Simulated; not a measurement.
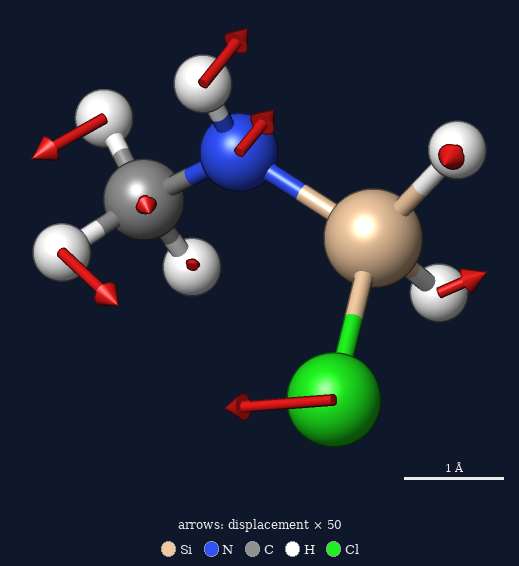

A relaxation of CH$_{6}$ClNSi. The starting structure is drawn; red arrows show the displacements, magnified 50 times. The two geometries are superimposed by the best rigid fit.

The picture is a ball-and-stick view, seen from a free direction.



Theory: RKS PBE0-D4/def2-TZVP.

The input:
```yaml
crystal:
  periodic: [false, false, false]
  atoms:
    - {symbol: Si, position_ang: [-1.329682, 0.160299, 1.006761]}
    - {symbol: N, position_ang: [-0.654465, -0.990331, -0.040627]}
    - {symbol: C, position_ang: [0.144015, -0.663300, -1.205492]}
    - {symbol: H, position_ang: [-2.252514, -0.537052, 1.927977]}
    - {symbol: H, position_ang: [-1.975000, 1.218135, 0.198733]}
    - {symbol: Cl, position_ang: [0.035466, 1.162442, 2.208848]}
    - {symbol: H, position_ang: [-0.477259, -1.912756, 0.325626]}
    - {symbol: H, position_ang: [1.216905, -0.611648, -0.990315]}
    - {symbol: H, position_ang: [-0.014879, -1.394370, -2.002698]}
    - {symbol: H, position_ang: [-0.160551, 0.311776, -1.592862]}
basis:
  gaussian: {orbitals: def2-TZVP}
hamiltonian: {xc: pbe0, dispersion: d4}
relax: {f_tol: 0.005, max_steps: 200}
```

Question: Describe the change and its energy.

Answer: The energy falls by less than 0.0005 eV in 5 geometry steps. Largest force component: 0.037 eV/Å at the start, 0.0038 eV/Å at the end. Cl6 moves most after the best rigid fit: 0.027 Å. Largest moves by element: Cl 0.027 Å, H 0.021 Å, N 0.014 Å, C 0.005 Å, Si 0.001 Å.

Run time: the PBE0-D4/def2-TZVP relaxation behind this (10 atoms in its input) took 17 s of wall time on 4 threads (processor not recorded). The program was a development build.
